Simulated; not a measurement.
# How bonds meet in 61SiO₂–39Al₂O₃ (mol %) glass

A 61SiO₂–39Al₂O₃ (mol %) glass at 2.64 g/cm³. The cell comes from a melt at 5000 K, run with the pair potential of Pedone and co-workers (2006) and cooled to 300 K at 50 K/ps. After that cell and atoms were relaxed with PBE, which took the density from 2.58 to 2.64 g/cm³.

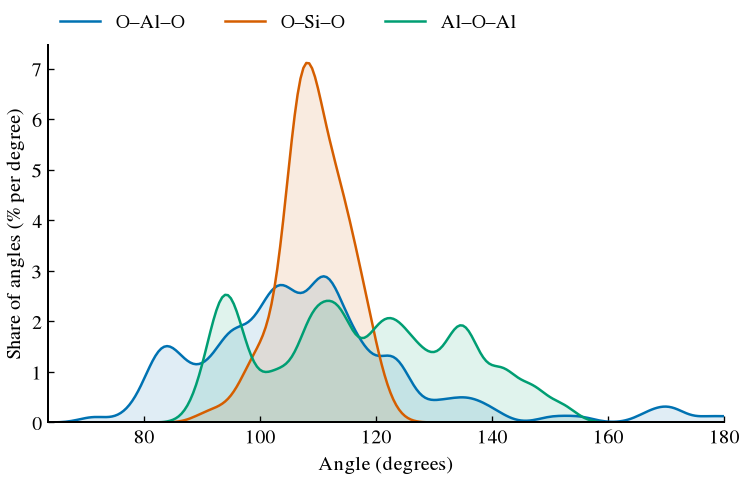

The O–Al–O angles average 108.2° with a standard deviation of 18.8°; 16 of the 22 Al atoms have four neighbours and 6 five, counted to 2.4 Å. The O–Si–O angles average 109.3° with a standard deviation of 5.7°; nearly all Si atoms have four neighbours. The Al–O–Al angles average 117.4° with a standard deviation of 16.8°. The curves are smoothed by 2.5°.

Values given without a source come from calculations.

The run (cell relaxation, PBE, Al22Si17O67, 106 atoms, k-mesh 1×1×1, cutoff 420 eV) took 2.5 min on 4 threads of Arm Neoverse V2, shared host.
